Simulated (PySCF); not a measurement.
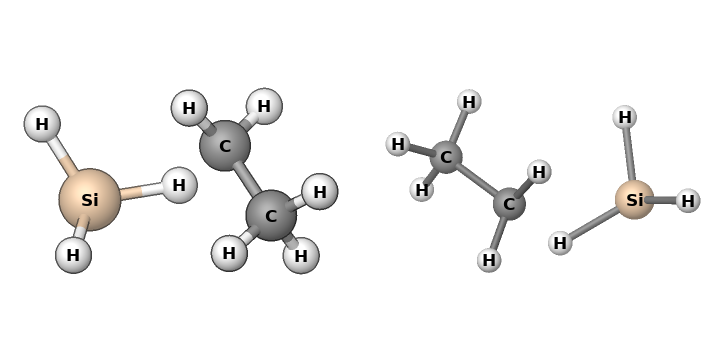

The picture comes from a calculation with PySCF.

Two views of one molecule.

Geometry: start.

Give the formula.

Answer. C₂H₈Si, 11 atoms: 2 carbon, 8 hydrogen and 1 silicon. Judged by distances it falls into 2 fragments: SiH3, C2H5.

Count the bonded pairs by element.

Answer. 5 C–H, 3 Si–H, 1 C–C. Sticks follow a distance rule.

The PBE0-D4/def2-SVP run behind this (11 atoms in its input) took 83 s (wall time) on 4 threads of Arm Neoverse V2. The host was shared with other jobs, which can slow a run.
